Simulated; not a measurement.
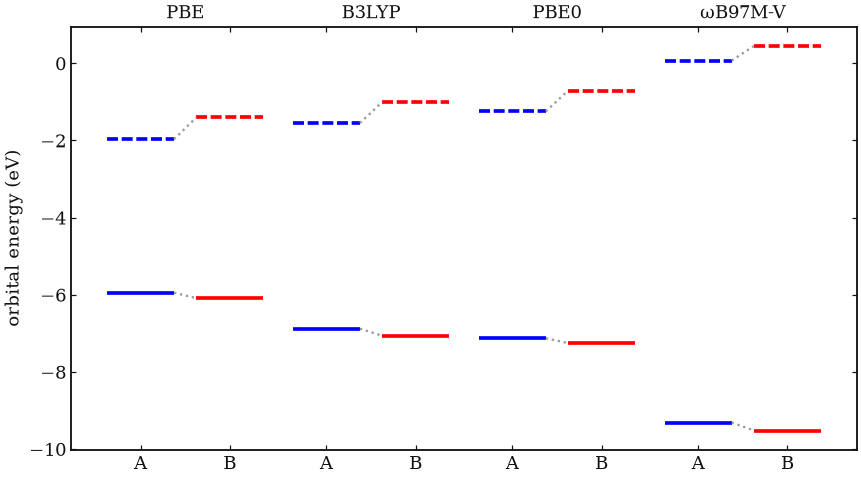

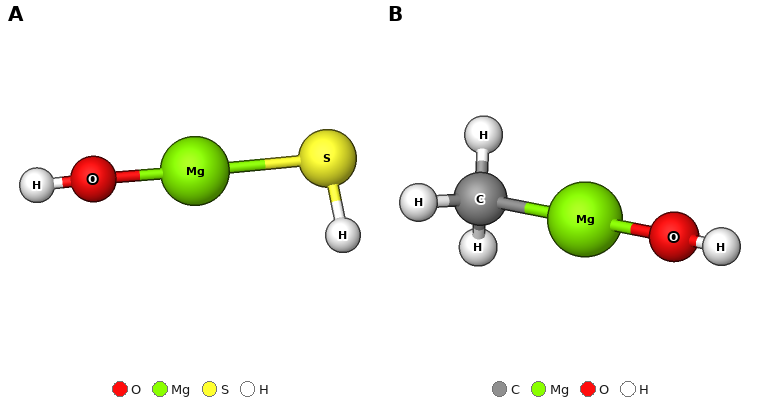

One change: A, MgH₂SO (SMILES [OH][Mg][SH]), becomes B, CH₄MgO (SMILES [CH3][Mg][OH]). SH on Mg is replaced by CH₃. HOMO (solid) and LUMO (dashed) computed in def2-TZVPP at PBE0-D4/def2-TZVP geometries, both minima by their frequencies, gas phase. Empty levels above zero depend strongly on the basis.

What does the change do to HOMO and LUMO?

Answer. PBE: the HOMO falls by 0.14 eV, the LUMO rises by 0.57 eV, and the separation goes from 3.98 to 4.69 eV. B3LYP: the HOMO falls by 0.18 eV, the LUMO rises by 0.55 eV, and the separation goes from 5.33 to 6.06 eV. PBE0: the HOMO falls by 0.12 eV, the LUMO rises by 0.54 eV, and the separation goes from 5.88 to 6.55 eV. ωB97M-V: the HOMO falls by 0.21 eV, the LUMO rises by 0.38 eV, and the separation goes from 9.39 to 9.97 eV.

Do the functionals agree on the effect?

Answer. They agree on the direction for both levels; the HOMO shift lies between −0.21 and −0.12 eV and the LUMO shift between 0.38 and 0.57 eV, while the separations themselves differ by up to 5.4 eV between functionals.
